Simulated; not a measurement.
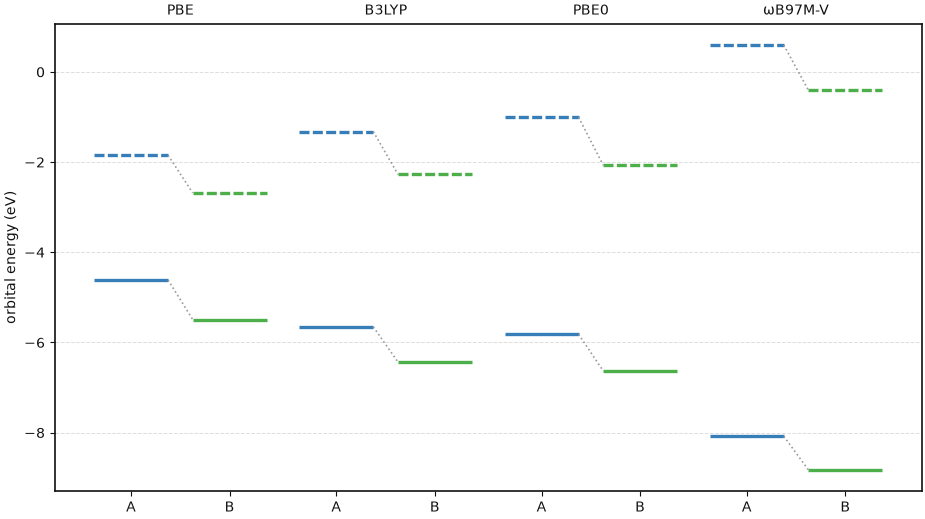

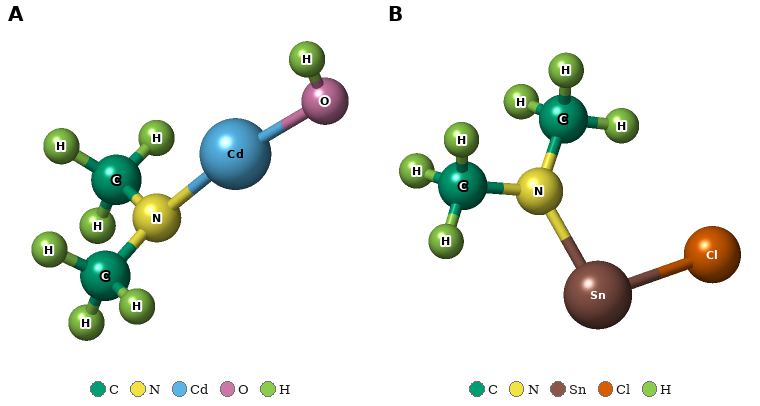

One change: A, C₂H₇CdNO (SMILES C[N](C)[Cd][OH]), becomes B, C₂H₆ClNSn (SMILES C[N](C)[Sn][Cl]). CdHO (bound through Cd) on N is replaced by SnCl (bound through Sn). HOMO (solid) and LUMO (dashed) computed in def2-TZVPP at PBE0-D4/def2-TZVP geometries, both minima by their frequencies, gas phase. Empty levels above zero depend strongly on the basis.

What does the change do to HOMO and LUMO?

PBE: the HOMO falls by 0.88 eV, the LUMO falls by 0.84 eV, and the separation goes from 2.77 to 2.81 eV. B3LYP: the HOMO falls by 0.78 eV, the LUMO falls by 0.95 eV, and the separation goes from 4.33 to 4.16 eV. PBE0: the HOMO falls by 0.81 eV, the LUMO falls by 1.06 eV, and the separation goes from 4.81 to 4.56 eV. ωB97M-V: the HOMO falls by 0.75 eV, the LUMO falls by 1.00 eV, and the separation goes from 8.67 to 8.42 eV.

Do the functionals agree on the effect?

They agree on the direction for both levels; the HOMO shift lies between −0.88 and −0.75 eV and the LUMO shift between −1.06 and −0.84 eV, while the separations themselves differ by up to 5.9 eV between functionals.

Caveats: core potentials past krypton; spin-orbit coupling is left out, and with Sn it can shift these values; one conformer of each flexible molecule.
